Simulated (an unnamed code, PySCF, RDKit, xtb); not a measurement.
# Which structure has the formula [GeSi2H5F2]+?, part 3 of 3

Only the formula [GeSi2H5F2]+ is given (charge +1). Aim: find the structure of lowest free energy at 298.15 K, then its properties.

xtb, the unnamed code and PySCF; isolated molecules. Earlier steps stand in the parts before.

## (14) Density, orbitals and dipole (PBE0/def2-SVPD)

File input.yaml:

```yaml
crystal:
  periodic: [false, false, false]
  atoms:
    - {symbol: F, position_ang: [-1.544512, 2.562668, 0.139410]}
    - {symbol: F, position_ang: [-1.891867, 3.650015, -2.229320]}
    - {symbol: Ge, position_ang: [0.888475, 1.950865, -1.353882]}
    - {symbol: Si, position_ang: [-1.469989, 2.226371, -1.646310]}
    - {symbol: Si, position_ang: [0.161746, 2.603883, 0.835677]}
    - {symbol: H, position_ang: [-2.531086, 1.216047, -1.822130]}
    - {symbol: H, position_ang: [1.706536, 2.991047, -2.109003]}
    - {symbol: H, position_ang: [1.347463, 0.499370, -1.439942]}
    - {symbol: H, position_ang: [0.053668, 1.598223, 1.916055]}
    - {symbol: H, position_ang: [0.272678, 4.014635, 1.268647]}
basis:
  gaussian:
    orbitals: def2-SVPD
output:
  forces: true
  orbitals: {seedname: orbitals}
total_charge: 1
hamiltonian:
  xc: {name: PBE0}
```

Started as:

```sh
dft run input.yaml --threads 2 --pin off --max-ram 4350MiB --events-out events.jsonl --progress --plain --runs-dir runs
```

Output (excerpt; [...] marks lines left out):

```text
Warning: RAYON_NUM_THREADS=2 ignored (pool sized by the plan → 2); use --threads N
Functional definition: PBE0
  name "PBE0"
[...]
1666 factors; integrals over basis functions are off by at most 1.2e-3 eV
[...]
mean field -77749.05293613 eV, -2857.2249952019 hartree, gradient 2.1e-5 eV, S^2 0.000000; 0 other end points of the search recorded, 0 dependent functions left out
[...]
Atom 5 at    -2.531086     1.216047    -1.822130 Å, force    -0.057769    -0.000817     0.011734 eV/Å
Atom 6 at     1.706536     2.991047    -2.109003 Å, force    -0.004884    -0.014514    -0.000594 eV/Å
Atom 7 at     1.347463     0.499370    -1.439942 Å, force    -0.001614     0.008299    -0.008481 eV/Å
Atom 8 at     0.053668     1.598223     1.916055 Å, force    -0.026656     0.003382     0.012866 eV/Å
Atom 9 at     0.272678     4.014635     1.268647 Å, force    -0.029154     0.009039     0.012064 eV/Å
Dipole moment:     0.184367    -0.332047     0.391995 e Å
```

It took 7.8 s on 2 threads of Arm Neoverse V2, shared host; peak memory 0.53 GiB.

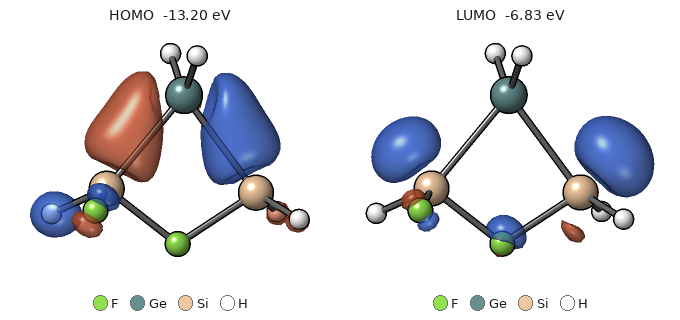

Frontier orbitals of this run, surfaces at ±0.2 Å^-3/2.

## (15) Frequencies after a tight-binding relaxation (GFN2-xTB)

File start.xyz:

```xyz
10
c571a
F     -1.544512     2.562668     0.139410
F     -1.891867     3.650015    -2.229320
Ge     0.888475     1.950865    -1.353882
Si    -1.469989     2.226371    -1.646310
Si     0.161746     2.603883     0.835677
H     -2.531086     1.216047    -1.822130
H      1.706536     2.991047    -2.109003
H      1.347463     0.499370    -1.439942
H      0.053668     1.598223     1.916055
H      0.272678     4.014635     1.268647
```

Started as:

```sh
xtb start.xyz --gfn 2 --ohess tight --chrg 1
```

Output (excerpt; [...] marks lines left out):

```text
[...]
         ::                     SUMMARY                     ::
         :::::::::::::::::::::::::::::::::::::::::::::::::::::
         :: total energy             -17.097604879126 Eh    ::
         :: gradient norm              0.000552348846 Eh/a0 ::
         :: HOMO-LUMO gap              2.376483495516 eV    ::
         ::.................................................::
         :: SCC energy               -17.173490575323 Eh    ::
         :: -> isotropic ES            0.136706358236 Eh    ::
         :: -> anisotropic ES         -0.009915064304 Eh    ::
         :: -> anisotropic XC         -0.011919674848 Eh    ::
         :: -> dispersion             -0.006210444131 Eh    ::
         :: repulsion energy           0.075885696197 Eh    ::
         :: add. restraining           0.000000000000 Eh    ::
         :: total charge               1.000000000000 e     ::
         :::::::::::::::::::::::::::::::::::::::::::::::::::::
[...]
          | TOTAL ENERGY              -17.097604879122 Eh   |
          | TOTAL ENTHALPY            -17.043615840257 Eh   |
          | TOTAL FREE ENERGY         -17.090712202506 Eh   |
          | GRADIENT NORM               0.000552281533 Eh/α |
[...]
```

Hardware: 2 threads of Arm Neoverse V2, shared host.

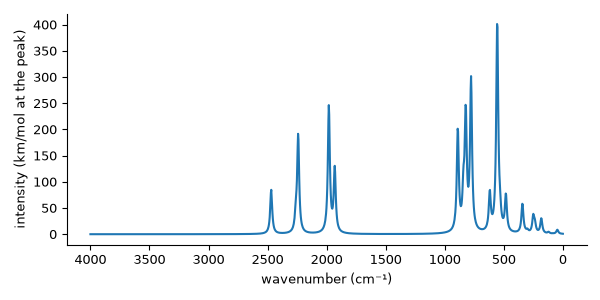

Harmonic infrared spectrum, unscaled, lines broadened by 10 cm⁻¹.

## (16) Electronic excitations (TD-PBE0/def2-SVPD)

An in-house driver calls PySCF's response routines at TD-PBE0/def2-SVPD; it has no typed input.

Output:

```text
coarse grid: 43200 points
cycle   1  E = -2857.1348689826  dE = -6.110e-02  |g| = 6.958e-01  |ddm| = 3.845e+00
cycle   2  E = -2857.0400375326  dE =  9.483e-02  |g| = 1.054e+00  |ddm| = 1.712e+00
cycle   3  E = -2857.2224103166  dE = -1.824e-01  |g| = 1.247e-01  |ddm| = 9.751e-01
cycle   4  E = -2857.2250164592  dE = -2.606e-03  |g| = 2.666e-02  |ddm| = 1.720e-01
cycle   5  E = -2857.2251012923  dE = -8.483e-05  |g| = 1.077e-02  |ddm| = 3.400e-02
cycle   6  E = -2857.2251217162  dE = -2.042e-05  |g| = 3.326e-03  |ddm| = 1.594e-02
cycle   7  E = -2857.2251238575  dE = -2.141e-06  |g| = 6.297e-04  |ddm| = 4.311e-03
final grid: 86960 points
cycle   8  E = -2857.2250269214  dE = -1.329e-08  |g| = 8.050e-04  |ddm| = 3.128e-03
cycle   9  E = -2857.2250268609  dE =  6.056e-08  |g| = 1.058e-03  |ddm| = 1.913e-03
cycle  10  E = -2857.2250270114  dE = -1.505e-07  |g| = 9.835e-05  |ddm| = 1.018e-03
cycle  11  E = -2857.2250270132  dE = -1.849e-09  |g| = 7.689e-06  |ddm| = 1.144e-04
cycle  12  E = -2857.2250270132  dE = -1.819e-11  |g| = 2.312e-06  |ddm| = 1.694e-05
converged SCF energy = -2857.2250270132

Static polarisability (au): isotropic 77.174, principal 66.701 78.264 86.558

Singlet excitations
state   eV       nm        f      main configurations
  1   5.2746    235.1   0.11519   H->L 0.96
  2   6.1165    202.7   0.00340   H->L+1 0.95
  3   6.3074    196.6   0.00816   H-1->L 0.94
  4   6.7859    182.7   0.00145   H-2->L 0.95
  5   7.1400    173.6   0.06036   H->L+2 0.60, H->L+3 0.28
  6   7.2916    170.0   0.00636   H-3->L 0.73, H-1->L+1 0.20
  7   7.4796    165.8   0.04299   H-1->L+1 0.45, H->L+3 0.21, H-3->L 0.14
  8   7.5407    164.4   0.09424   H->L+3 0.35, H-1->L+1 0.25, H->L+2 0.16

Triplet excitations (Tamm-Dancoff, eV): 4.3670 5.4840 5.7390
```

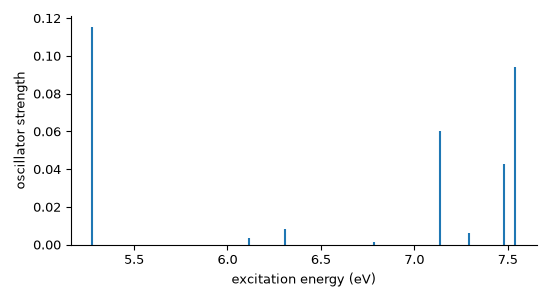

Vertical excitations as sticks.

The roots found:

```csv
excited state,energy (eV),strength
1,5.275,0.1152
2,6.117,0.0034
3,6.307,0.0082
4,6.786,0.0014
5,7.140,0.0604
6,7.292,0.0064
7,7.480,0.0430
8,7.541,0.0942
```

## (17) NMR shieldings (GIAO PBE0/pcSseg-1)

An in-house driver calls PySCF's response routines at GIAO PBE0/pcSseg-1; it has no typed input.

Output:

```text
coarse grid: 43200 points
cycle   1  E = -2857.4266473180  dE = -1.002e-01  |g| = 1.064e+00  |ddm| = 3.076e+00
cycle   2  E = -2857.3035234733  dE =  1.231e-01  |g| = 1.372e+00  |ddm| = 1.498e+00
cycle   3  E = -2857.5418966299  dE = -2.384e-01  |g| = 2.235e-01  |ddm| = 9.865e-01
cycle   4  E = -2857.5487803821  dE = -6.884e-03  |g| = 5.436e-02  |ddm| = 1.686e-01
cycle   5  E = -2857.5490579633  dE = -2.776e-04  |g| = 1.244e-02  |ddm| = 3.630e-02
cycle   6  E = -2857.5490830655  dE = -2.510e-05  |g| = 3.504e-03  |ddm| = 1.331e-02
cycle   7  E = -2857.5490850122  dE = -1.947e-06  |g| = 1.487e-03  |ddm| = 2.942e-03
final grid: 86960 points
cycle   8  E = -2857.5490016519  dE =  2.991e-07  |g| = 2.191e-03  |ddm| = 2.145e-03
cycle   9  E = -2857.5490007954  dE =  8.565e-07  |g| = 3.321e-03  |ddm| = 2.778e-03
cycle  10  E = -2857.5490023003  dE = -1.505e-06  |g| = 1.742e-04  |ddm| = 1.644e-03
cycle  11  E = -2857.5490023050  dE = -4.729e-09  |g| = 2.247e-05  |ddm| = 1.500e-04
cycle  12  E = -2857.5490023051  dE = -5.048e-11  |g| = 3.691e-06  |ddm| = 1.880e-05
converged SCF energy = -2857.5490023051

GIAO shielding tensors (ppm)
atom      isotropic    diamagn.    paramagn.     s11        s22        s33       span
  0 F      313.167     478.001    -164.834    232.512    323.452    383.538    151.026
  1 F      278.876     458.821    -179.945    143.773    287.263    405.593    261.820
  2 Ge    1600.418    2763.961   -1163.543   1530.643   1602.332   1668.280    137.637
  3 Si     259.831     874.732    -614.901    149.456    230.391    399.646    250.191
  4 Si     219.911     877.432    -657.520     59.893    210.053    389.788    329.895
  5 H       24.623      26.773      -2.150     21.084     21.489     31.296     10.212
  6 H       25.970      27.554      -1.584     19.883     20.627     37.400     17.518
  7 H       26.047      30.118      -4.071     20.127     20.587     37.427     17.300
  8 H       24.190      27.421      -3.231     20.877     22.867     28.825      7.949
  9 H       24.127      25.770      -1.643     20.628     22.817     28.935      8.307
```

Hardware: 2 threads of Arm Neoverse V2, shared host.

Isotropic shieldings, averaged over atoms that the bond graph makes equivalent (absolute, not shifts):

```csv
atoms,shielding (ppm)
F1,313.2
F2,278.9
Ge3,1600.4
Si4,259.8
Si5,219.9
H6,24.62
"H7, H8",26.01
"H9, H10",24.16
```

## (18) One electron fewer at the same geometry (PBE0/def2-SVPD)

Changes to input.yaml since step 14:

```diff
@@ -14,9 +14,5 @@
 basis:
-  gaussian:
-    orbitals: def2-SVPD
-output:
-  forces: true
-  orbitals: {seedname: orbitals}
-total_charge: 1
-hamiltonian:
-  xc: {name: PBE0}
+  gaussian: {orbitals: def2-SVPD}
+magnetization: {spin_polarized: true, initial_magnetization: 1}
+hamiltonian: {xc: pbe0}
+total_charge: 2
```

Started as:

```sh
dft run input.yaml --threads 2 --pin off --max-ram 4350MiB --events-out events.jsonl --progress --plain --runs-dir runs
```

Output (excerpt; [...] marks lines left out):

```text
Warning: RAYON_NUM_THREADS=2 ignored (pool sized by the plan → 2); use --threads N
[... 2 set-up lines as earlier in the session ...]
[...]
1624 factors; their error is unknown
[...]
mean field -77733.88376874 eV, -2856.6675385824 hartree, gradient 8.2e-5 eV, S^2 0.757410; 2 other end points of the search recorded, 0 dependent functions left out
reference -77733.88381516 eV, -2856.6675402884 hartree; 41, 40 occupied and 131, 132 virtual orbitals, 1624 factors
Total energy: -77733.88381516 eV, -2856.6675402884 hartree
```

It took 14 s on 2 threads of Arm Neoverse V2, shared host; peak memory 0.75 GiB.

Difference from the parent: 15.17 eV.

## (19) One electron more at the same geometry (PBE0/def2-SVPD)

File input.yaml:

```yaml
basis:
  gaussian:
    orbitals: def2-SVPD
crystal:
  periodic: [false, false, false]
  atoms:
    - symbol: F
      position_ang: [-1.544512, 2.562668, 0.139410]
    - symbol: F
      position_ang: [-1.891867, 3.650015, -2.229320]
    - symbol: Ge
      position_ang: [0.888475, 1.950865, -1.353882]
    - symbol: Si
      position_ang: [-1.469989, 2.226371, -1.646310]
    - symbol: Si
      position_ang: [0.161746, 2.603883, 0.835677]
    - symbol: H
      position_ang: [-2.531086, 1.216047, -1.822130]
    - symbol: H
      position_ang: [1.706536, 2.991047, -2.109003]
    - symbol: H
      position_ang: [1.347463, 0.499370, -1.439942]
    - symbol: H
      position_ang: [0.053668, 1.598223, 1.916055]
    - symbol: H
      position_ang: [0.272678, 4.014635, 1.268647]
magnetization:
  spin_polarized: true
  initial_magnetization: 1
hamiltonian:
  xc: pbe0
scf:
  lower_state_search: off
```

Started as:

```sh
dft run input.yaml --threads 2 --pin off --max-ram 4350MiB --events-out events.jsonl --progress --plain --runs-dir runs
```

Output (excerpt; [...] marks lines left out):

```text
Warning: RAYON_NUM_THREADS=2 ignored (pool sized by the plan → 2); use --threads N
[... 2 set-up lines as earlier in the session ...]
[...]
1666 factors; integrals over basis functions are off by at most 1.2e-3 eV
[...]
mean field -77754.25807811 eV, -2857.4162806413 hartree, gradient 6.8e-6 eV, S^2 0.758940; 0 other end points of the search recorded, 0 dependent functions left out
reference -77754.25812777 eV, -2857.4162824665 hartree; 42, 41 occupied and 130, 131 virtual orbitals, 1666 factors
Total energy: -77754.25812777 eV, -2857.4162824665 hartree
Checks for a lower state left out: stability, starts, cluster_reference, orbital_swaps, neighbouring_geometries, increment
```

Wall time 9.9 s (2 threads of Arm Neoverse V2, shared host); peak memory 0.57 GiB.

Parent less the species with the added electron: 5.21 eV.

## (20) The triplet at the same geometry (PBE0/def2-SVPD)

File input.yaml:

```yaml
crystal:
  periodic: [false, false, false]
  atoms:
    - {symbol: F, position_ang: [-1.544512, 2.562668, 0.139410]}
    - {symbol: F, position_ang: [-1.891867, 3.650015, -2.229320]}
    - {symbol: Ge, position_ang: [0.888475, 1.950865, -1.353882]}
    - {symbol: Si, position_ang: [-1.469989, 2.226371, -1.646310]}
    - {symbol: Si, position_ang: [0.161746, 2.603883, 0.835677]}
    - {symbol: H, position_ang: [-2.531086, 1.216047, -1.822130]}
    - {symbol: H, position_ang: [1.706536, 2.991047, -2.109003]}
    - {symbol: H, position_ang: [1.347463, 0.499370, -1.439942]}
    - {symbol: H, position_ang: [0.053668, 1.598223, 1.916055]}
    - {symbol: H, position_ang: [0.272678, 4.014635, 1.268647]}
basis:
  gaussian:
    orbitals: def2-SVPD
total_charge: 1
hamiltonian:
  xc: {name: PBE0}
magnetization:
  spin_polarized: true
  initial_magnetization: 2
```

Started as:

```sh
dft run input.yaml --threads 2 --pin off --max-ram 4350MiB --events-out events.jsonl --progress --plain --runs-dir runs
```

Output (excerpt; [...] marks lines left out):

```text
Warning: RAYON_NUM_THREADS=2 ignored (pool sized by the plan → 2); use --threads N
[... 2 set-up lines as earlier in the session ...]
[...]
1666 factors; integrals over basis functions are off by at most 1.2e-3 eV
[...]
mean field -77744.63326669 eV, -2857.0625753457 hartree, gradient 3.8e-5 eV, S^2 2.005892; 4 other end points of the search recorded, 0 dependent functions left out
reference -77744.63330974 eV, -2857.0625769277 hartree; 42, 40 occupied and 130, 132 virtual orbitals, 1666 factors
Total energy: -77744.63330974 eV, -2857.0625769277 hartree
```

It took 17 s on 2 threads of Arm Neoverse V2, shared host; peak memory 0.74 GiB.

It lies 4.42 eV above the singlet.

## (21) Summary of results

What follows sums up all 3 parts.

| quantity | value |
| --- | --- |
| lowest structure found | F[Si@@H]1[F+][SiH2][GeH2]1, singlet, C1 |
| next finalist | F[Si@@H]1[SiH2][F+][GeH2]1, singlet, 10.5 kcal/mol higher in G |
| share at equilibrium, among the finalists | 100.0 % |
| funnel | 60 starts, 39 minima at GFN2-xTB, 16 screening runs, 3 rescued, 6 relaxed, 3 ranked |
| harmonic wavenumbers, lowest and highest (PBE0-D3(BJ)/def2-SVP) | 71 and 2339 cm⁻¹ |
| rotational constants, same geometry | 0.08068, 0.05683, 0.03791 cm⁻¹ |
| HOMO energy (PBE0/def2-SVPD) | -13.20 eV |
| LUMO energy (PBE0/def2-SVPD) | -6.83 eV |
| HOMO–LUMO gap (PBE0/def2-SVPD) | 6.37 eV |
| lowest excitation (TD-PBE0/def2-SVPD) | 5.27 eV (f = 0.115) |
| lowest triplet excitation, same level, Tamm-Dancoff | 4.37 eV |
| vertical ionisation energy | 15.17 eV |
| vertical recombination energy (electron added) | 5.21 eV |
| vertical triplet less singlet | +4.42 eV |

What this shows: The lowest structure found is `F[Si@@H]1[F+][SiH2][GeH2]1`. The margin of 10.5 kcal/mol over the next finalist is beyond the usual error of the last level; it says nothing of structures that weren't ranked. PBE0-D3(BJ)/def2-SVP, HF/def2-SVP and MP2/def2-SVP already put its bonding pattern lowest among the structures in one piece. The search is not exhaustive (a finite list of starts, one conformer a finalist), so a lower isomer can't be ruled out. Patterns outside the rules of the enumeration were met only by chance.
